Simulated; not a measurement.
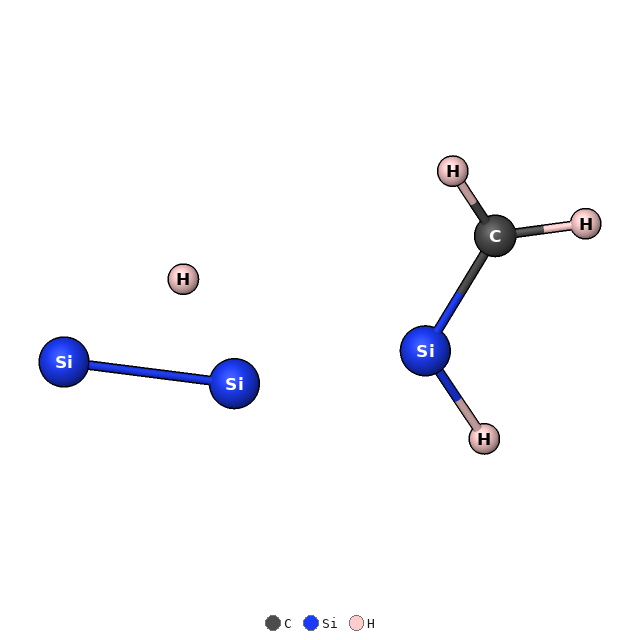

Starting geometry of the run.

Input:

```yaml
crystal:
  periodic: [false, false, false]
  atoms:
    - {symbol: C, position_ang: [-0.348760, 1.717982, -0.842418]}
    - {symbol: Si, position_ang: [0.985107, 0.528281, -0.165027]}
    - {symbol: Si, position_ang: [0.461602, -1.764400, 0.874204]}
    - {symbol: Si, position_ang: [-0.759387, -3.637382, 1.654168]}
    - {symbol: H, position_ang: [-1.532160, 1.452719, -0.818693]}
    - {symbol: H, position_ang: [-0.051174, 2.792370, -1.324746]}
    - {symbol: H, position_ang: [2.600596, 0.903141, -0.203136]}
    - {symbol: H, position_ang: [-1.355824, -1.992711, 0.825649]}
basis:
  gaussian: {orbitals: def2-SVP}
hamiltonian: {xc: pbe, dispersion: d4}
relax: {f_tol: 0.03, max_steps: 250}
```

Command:

```sh
dft run in.yaml --threads 2 --pin off --events-out ev --progress --plain --max-ram 4352MiB
```

Result (its end):

```
978 factors; their error is unknown
mean field -24709.44057047 eV, -908.0551923046 hartree, gradient 9.7e-6 eV, S^2 0.000000; 1 other end points of the search recorded, 0 dependent functions left out
the calculation of the forces begins
reference -24709.44060673 eV, -908.0551936368 hartree; 26, 26 occupied and 62, 62 virtual orbitals, 978 factors
Total energy: -24709.68162574 eV, -908.0640509224 hartree
Atom 0 at    -0.319504     1.538250    -0.756015 Å, force     0.001927     0.026659    -0.006067 eV/Å
Atom 1 at     0.895456     0.466841    -0.143701 Å, force    -0.010437     0.002552    -0.002280 eV/Å
Atom 2 at     0.428055    -1.586267     0.787126 Å, force     0.012862    -0.007572     0.004197 eV/Å
Atom 3 at    -0.697111    -3.275098     1.488495 Å, force    -0.003764    -0.002392     0.000854 eV/Å
Atom 4 at    -1.392818     1.296807    -0.732433 Å, force    -0.002303    -0.012053     0.002661 eV/Å
Atom 5 at    -0.046185     2.513101    -1.191777 Å, force     0.000890     0.003221    -0.003830 eV/Å
Atom 6 at     2.351297     0.821667    -0.185994 Å, force    -0.000126    -0.009538     0.003861 eV/Å
Atom 7 at    -1.219190    -1.775300     0.734300 Å, force     0.000952    -0.000877     0.000602 eV/Å
Dipole moment:     0.102802     0.111494    -0.043277 e Å
```

Time and hardware: a run of the calculation behind this (8 atoms in its input) took 16 s on 2 threads of Intel Xeon Platinum 8259CL. The host was shared, so the time is rough. The program was a development build.
